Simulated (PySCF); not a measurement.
## Electronic structure of C$_{5}$H$_{7}$GeN in real space

Input

```
{"job": {"kind": "uv", "xc": "CAM-B3LYP", "basis": "def2-SVPD", "nstates": 8, "ntriplets": 3}, "charge": 0, "multiplicity": 1}
N      2.841014     1.035018     1.123428
C      2.030580     0.788303     0.353298
C      0.988797     0.472862    -0.576220
C      0.710882    -1.009844    -0.551138
C     -0.424149    -1.463597    -0.047016
C     -1.461991    -0.523244     0.490032
Ge    -0.755849     1.272895     0.025206
H      1.305284     0.799325    -1.571242
H      1.478002    -1.667425    -0.933731
H     -0.638045    -2.522403    -0.005167
H     -2.438701    -0.740992     0.055625
H     -1.558506    -0.653440     1.569982
H     -0.611408     2.249287     1.156209
H     -1.466588     1.962784    -1.111431
```

Run with:

```sh
OMP_NUM_THREADS=1 python probes_run.py task.json out
```

Geometry: GFN2-xTB.

Computed with CAM-B3LYP/def2-SVPD, SCF density, gas phase in PySCF 2.14.0.

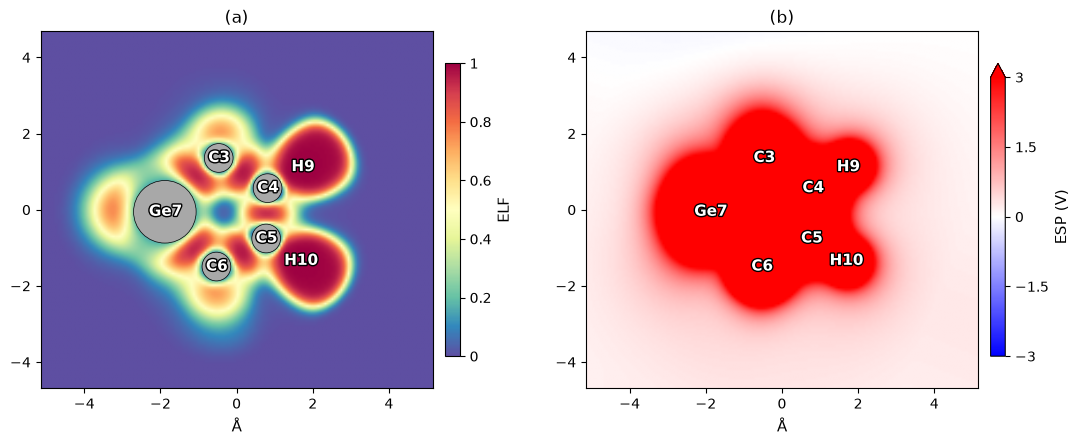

Figure 1. (a) ELF; (b) molecular electrostatic potential on the plane of atoms C5, C4 and H9. Grey discs cover the atomic cores in the ELF map.

> What do the fields say about this system?

- Atoms in the plane: C, Ge and H.
- C–C (1.32 Å): the ELF peaks at about 0.90 between the atoms: a multiple bond.
- C–Ge (1.99 Å): the ELF peaks at about 0.95 in the valence shell of C, 0.7 Å from its nucleus, and is about 0.75 at the midpoint.
- C–H (1.08 Å): the ELF climbs to about 1 towards the hydrogen, as it does in any bond to H: an ordinary covalent bond to hydrogen.
- C–C (1.50 Å): the ELF peaks at about 0.95 between the atoms: a covalent bond.
- The potential has no marked negative region in this plane.

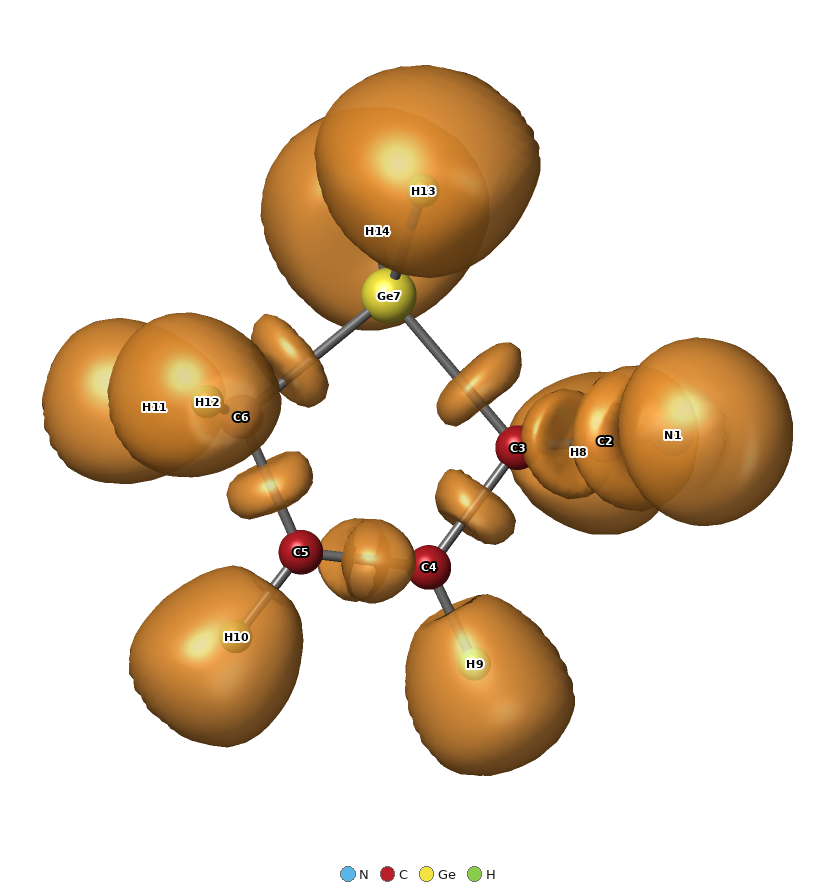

Figure 2. Isosurface of the ELF at 0.8 (orange), seen across its widest extent. Only the valence region is drawn (cores and ρ < 0.01 e/Å³ removed).

> Where are the electrons localised?

At this value the surface marks out four regions between bonded C–C atoms (shared pairs), one region between bonded C–N atoms (shared pairs), seven regions around hydrogen nuclei, two lobes of the valence shell of C pointing towards Ge (polar bonds) and one lobe on N, pointing away from the bonds (lone pairs). Profiles from the grid: C–N (1.14 Å): the ELF peaks at about 0.85 between the atoms: a multiple bond.

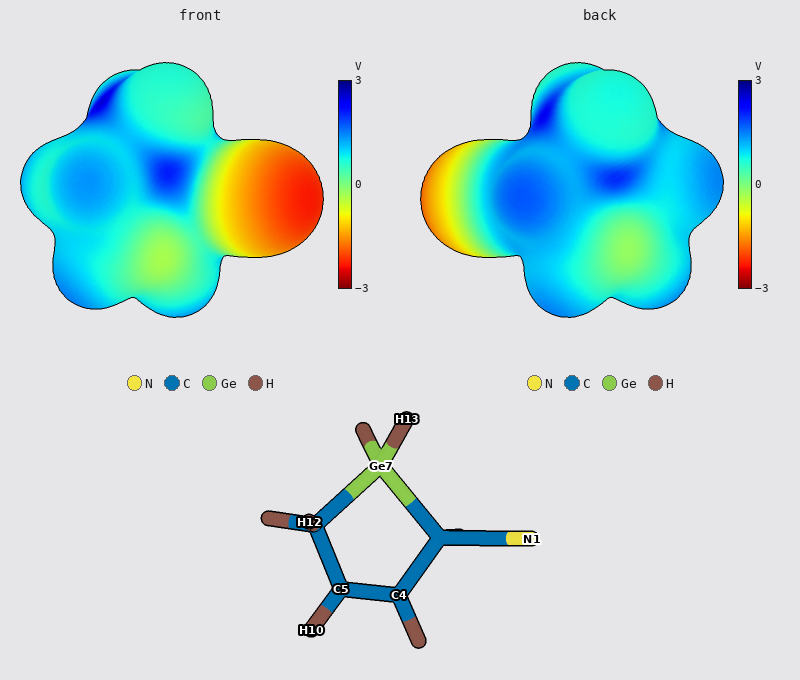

Figure 3. The electrostatic potential painted on the density surface at 0.004 e/bohr³, seen from the front and from behind; red is negative and blue positive. The bare structure is drawn below in the same view.

> Describe the electrostatic potential map.

The most negative region (about −2.3 V) lies over N1, the most positive (about +2.3 V) over Ge7. N1 is a likely acceptor of a hydrogen bond.

> What dipole moment does the calculation give?

Its dipole moment is 4.57 D.

Time and hardware: the TDDFT CAM-B3LYP/def2-SVPD run behind this (14 atoms in its input) needed 2.5 min on one thread of Intel Xeon at 2.5 GHz, with a peak memory of 0.97 GiB. The host was shared with other jobs.
